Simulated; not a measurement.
# Layer-resolved density of states of In₂Te₂ bilayer

The density of states of In₂Te₂ bilayer, projected onto the atoms of each layer (PBE-D3(BJ), 18 × 18 k-points in the plane). Symbols along the top name the layers, the dashed line is the valence edge. The brightest or darkest 1 % of values share one colour.

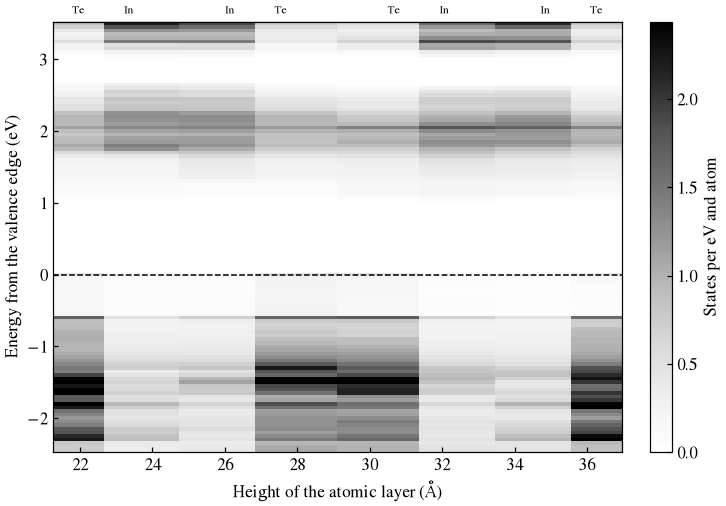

On this mesh of k-points the gap is 0.98 eV, and no layer has states in it. In the top 1 eV of the valence band the Te layers at 21.9 and 27.5 Å have the most states per atom (0.52 per eV), in the lowest 1 eV of the conduction band the In layer at 32.1 Å (0.52). Spin–orbit coupling is left out. Whether such a sheet can be made isn't tested here.

Unless a measurement is named, the values are calculated.

Cost of the run (SCF, bands and DOS, PBE-D3(BJ), InTe, 8 atoms, k-mesh 18×18×1, cutoff 420 eV): 3.7 min of wall time on 4 threads of Arm Neoverse V1, shared host.
